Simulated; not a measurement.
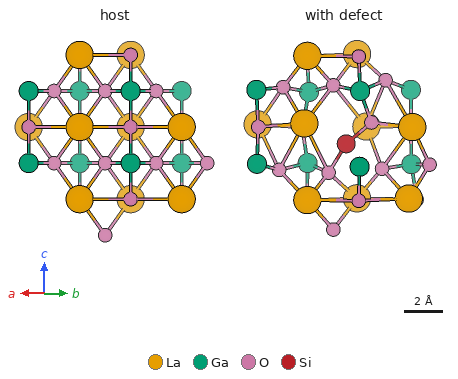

Left: perfect LaGaO$_{3}$. Right: the same region with one point defect, after relaxing the atoms in a supercell of 40 sites. Style: ball-and-stick. Shown: the atoms within 5.4 Å of one point, in a slice 3.4 Å thick across the line of sight, along [110].

Level of theory: DFT, PBEsol, PAW, plane waves. (plane-wave cutoff 420 eV; k-point mesh 1 × 1 × 1; mesh shifted by (0.25, 0.25, 0.25); collinear spin) Fermi-Dirac smearing of 0.01 eV. A uniform background neutralises the charged cell. The axes drawn are those of the host's conventional cell.

Question: Which defect is it?

Answer: An extra silicon atom is put between the host's atoms (an interstitial).

The charge state of the cell is −1.

Question: How does the lattice respond?

Answer: The Si atom starts at a place that has, in the undisturbed host, about 2 La at 1.93 Å, 4 O at 1.93 Å around it and ends with 2 O at 1.80 to 1.85 Å, 1 Ga at 2.12 Å. Of the host's atoms, an oxygen atom moves furthest from its site, by 0.96 Å. The Si atom itself moves about 1.23 Å from where it was put, the exact value depending on how a shift of the host is counted. The cell's net moment is 1.00 μB.

Limits of the set-up: the periodic images lie only 7.7 Å apart, so the values are limited by the cell's size; the cell is charged, on a uniform background, and energies carry no finite-size correction.

Time and hardware: the run behind this (41 atoms in its input, 3 SCF iterations) took 4.3 min of wall time on 7 threads of Arm Neoverse V2. Command: `dft run in.yaml --threads 7 --pin off --max-ram 13300MiB --runs-dir r --events-out ev --progress --plain`. The machine was shared, so the time is rough. The program was a development build.
